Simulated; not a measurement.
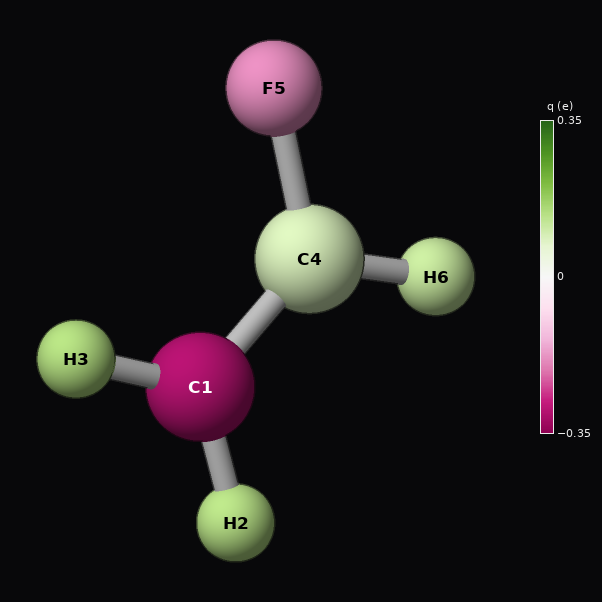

Atoms are coloured by their Mulliken charges. The computed structure is the end point of a PBE0-D4/def2-TZVP optimisation. Properties computed with RKS PBE0-D4/def2-TZVP.

Which atom carries the highest charge (most positive or least negative)?

Answer. H2, H3 (0.14 e).

And the lowest?

Answer. C1 (−0.30 e).

List the Mulliken charges.

```csv
atom,value (e)
C1,−0.30
H2,0.14
H3,0.14
C4,0.09
F5,−0.19
H6,0.12
```

Mulliken values depend strongly on the basis set and can even reverse the polarity of a bond.

The PBE0-D4/def2-TZVP vibrational analysis behind this (6 atoms in its input) took 13 s of wall time on 4 threads (processor not recorded). The program was a development build.
